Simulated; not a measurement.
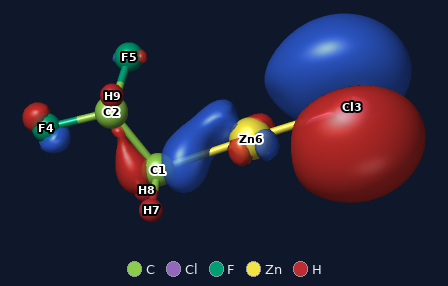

*C$_{2}$H$_{3}$ClF$_{2}$Zn (SMILES FC(F)[CH2][Zn][Cl]). The HOMO at ±0.08 Å⁻³ᐟ² (blue and red are the two phases), seen across its widest extent.*

Geometry: PBE-D3(BJ)/def2-SVP.

Computed with isolated molecule in a Gaussian basis; Kohn-Sham density functional theory, functional PBE0.

```xyz
9

C    -2.1791   -0.5018   -0.4146
C    -1.5656    0.0323    0.8532
Cl   -4.9325   -3.3733    0.3992
F    -0.4013    0.7106    0.5989
F    -1.2440   -1.0147    1.6991
Zn   -3.4977   -1.8694   -0.0045
H    -2.6152    0.3234   -1.0128
H    -1.3723   -0.9676   -1.0202
H    -2.2369    0.7207    1.4186
```

Describe this orbital and give its energy.

Answer. By Hirshfeld shares it lies mainly on Cl3 (about 85 %) and Zn6 (about 10 %); largely a lone pair of Cl3. Its energy is −9.01 eV.

The run behind this (9 atoms in its input) took 13 s of wall time on 2 threads of AMD EPYC 7R43 (Zen 3). The host was shared, so the time is rough. The program was a development build.
